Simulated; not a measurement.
# SrCa2Si6: one candidate structure

Where does SrCa2Si6 go from the start given, Sc6FeSb2 type (P-62m, No. 189)?

Method: DFT PBEsol, scalar-relativistic, plane waves, PAW.

## 1. The structure to begin with

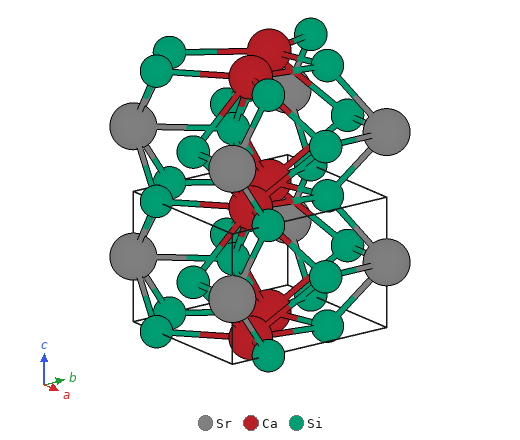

The starting structure, seen slightly off an axis (strontium grey, calcium red, silicon teal). 1×1×2 cells are drawn. Atoms on the faces are drawn again on the opposite ones.

Coordinates:

```cif
data_structure
_symmetry_space_group_name_H-M 'P 1'
_symmetry_Int_Tables_number 1
_cell_length_a 7.7459
_cell_length_b 7.7459
_cell_length_c 4.0195
_cell_angle_alpha 90.000
_cell_angle_beta 90.000
_cell_angle_gamma 120.000
_cell_volume 208.86
loop_
_atom_site_label
_atom_site_type_symbol
_atom_site_fract_x
_atom_site_fract_y
_atom_site_fract_z
_atom_site_occupancy
Sr1 Sr 0.00000 0.00000 0.50000 1
Ca1 Ca 0.33333 0.66667 0.00000 1
Ca2 Ca 0.66667 0.33333 0.00000 1
Si1 Si 0.23400 0.00000 0.00000 1
Si2 Si 0.76600 0.76600 0.00000 1
Si3 Si 0.00000 0.23400 0.00000 1
Si4 Si 0.60500 0.00000 0.50000 1
Si5 Si 0.39500 0.39500 0.50000 1
Si6 Si 0.00000 0.60500 0.50000 1
```

This is candidate A: Sc6FeSb2 type (P-62m, No. 189).

## 2. Probe: one point at the start (candidate A)

Contents of input.yaml:

```yaml
crystal:
  lattice:
    - [7.7459458662, 0.0, 0.0]
    - [-3.8729729331, 6.7081858965, 0.0]
    - [0.0, 0.0, 4.0194803114]
  atoms:
    - { symbol: Sr, position: [0.0, 0.0, 0.5] }
    - { symbol: Ca, position: [0.3333333333, 0.6666666667, 0.0] }
    - { symbol: Ca, position: [0.6666666667, 0.3333333333, 0.0] }
    - { symbol: Si, position: [0.234, 0.0, 0.0] }
    - { symbol: Si, position: [0.766, 0.766, 0.0] }
    - { symbol: Si, position: [0.0, 0.234, 0.0] }
    - { symbol: Si, position: [0.605, 0.0, 0.5] }
    - { symbol: Si, position: [0.395, 0.395, 0.5] }
    - { symbol: Si, position: [0.0, 0.605, 0.5] }
basis:
  ecutwfc: 420
kpoints:
  mp_grid: { grid: [3, 3, 4] }
hamiltonian:
  xc: pbesol
scf:
  occupations: { method: gaussian, width: 0.1 }
  lower_state_search: "off"
output:
  forces: true
  stress: true
  eigenvalues: true
```

The run is started by

```console
$ dft run input.yaml --threads 1 --pin off --max-ram 2560MiB --backend cpu --events-out ev --progress --plain --runs-dir out
```

The log of the run (excerpt; [...] marks lines left out):

```text
Warning: RAYON_NUM_THREADS=1 ignored (pool sized by the plan → 1); use --threads N
[...]
Pseudopotentials: kind: paw
Pseudopotential: Sr, paw, valence charge 10, recommended cutoff 420 eV (normal), Sr.paw
Pseudopotential: Ca, paw, valence charge 10, recommended cutoff 420 eV (normal), Ca.paw
Pseudopotential: Si, paw, valence charge 4, recommended cutoff 420 eV (normal), Si.paw
Functional definition: PBEsol
[...]
Crystal: 9 atoms, lattice volume = 208.857 Å³
Basis set: ecut = 420 eV, 4087 PW (Γ), exchange–correlation on 108×108×54 points (8 copies of the dense FFT grid, shifted against one another)
Bands: 36, of which v1, the nominal top of the filled ones, is band 27 counted from 1 (26 counted from 0)
[...]
Entropy (-TS):   -0.040473 eV (-4.497 meV/atom)
Fermi energy:    6.733740 eV
[...]
--- Forces (eV/Å), atoms counted from 1 ---
  atom   1  Sr    -0.00000000     0.00000000     0.00000000
  atom   2  Ca    -0.00000000    -0.00000000     0.00000000
  atom   3  Ca     0.00000000     0.00000000     0.00000000
  atom   4  Si     1.29424972     0.00000000     0.00000000
  atom   5  Si    -0.64712486    -1.12085314     0.00000000
  atom   6  Si    -0.64712486     1.12085314     0.00000000
  atom   7  Si     0.27885345     0.00000000     0.00000000
  atom   8  Si    -0.13942673    -0.24149417     0.00000000
[...]
--- Stress (GPa, compression-positive) ---
       -3.882066       0.000000       0.000000
        0.000000      -3.882066       0.000000
        0.000000       0.000000       6.371344
  P = ⅓ Tr σ = -0.4643 GPa (-4.643 kbar)
--- Band table (eV; the first three rows and the last of 9) ---
[...]
```

It took 6.3 s on 1 thread of Arm Neoverse V1, shared host; peak memory 0.37 GiB.

From the probe: pressure -0.5 GPa, largest force 1.29 eV/Å, gap on this mesh none (metal). With stress or forces this large, a rough relaxation on a coarse mesh goes ahead of the careful one.

[end of part 1 of 3]
